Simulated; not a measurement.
## Molecular dynamics of Si2H3Cl2OF (part 5 of 5)

Continued. System: Si2H3Cl2OF. Method: RKS PBE-D4/STO-3G. It belongs to a series of runs on one base structure; here: dynamics from the start.

Geometry of the input (Å):
```
Si -0.0118  -0.0322  0.0332
O  0.0943  -0.3379  1.6693
Si -1.3420  -0.4515  2.6360
H  -2.1936  -1.5393  2.1643
H  -0.8508  -0.7257  3.9776
H  -2.0816  0.8067  2.6046
F  1.5169  0.0051  -0.5269
Cl -0.9486  1.8347  -0.3960
Cl -1.0929  -1.5406  -1.0172
```

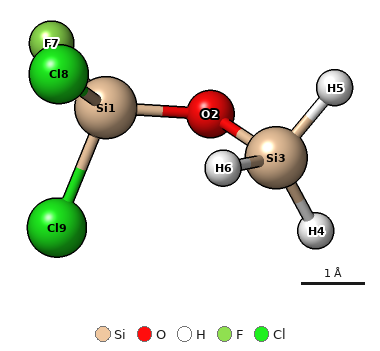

**Figure 1.** The geometry at step 150 of the log (ball-and-stick view, seen at a tilt; atoms are numbered from 1 in the order of the input).

## Summary

```csv
quantity,value
outcome,finished
mean temperature over the second half,605 K
trajectory,"150 steps, 37.5 fs"
ensemble,nvt_langevin
temperature in the input,1500.0 K
time step,0.25 fs
potential energy (last step),−45069.7646 eV
mean-field energy (last step),−45069.4558 eV
largest force (length of the vector) (last step),1.982 eV/Å
wall time,7.2 min
peak memory,0.099 GiB
```

## Remarks

So short a trajectory is not equilibrated. The logged temperature at the start can lie below the typed one, since it is counted over all degrees of freedom. The mean temperature stays far from the 1500 K of the thermostat over the second half: the run isn't equilibrated.

Hardware: one thread of Arm Neoverse V1. The host was shared with other jobs. The program was a development build.
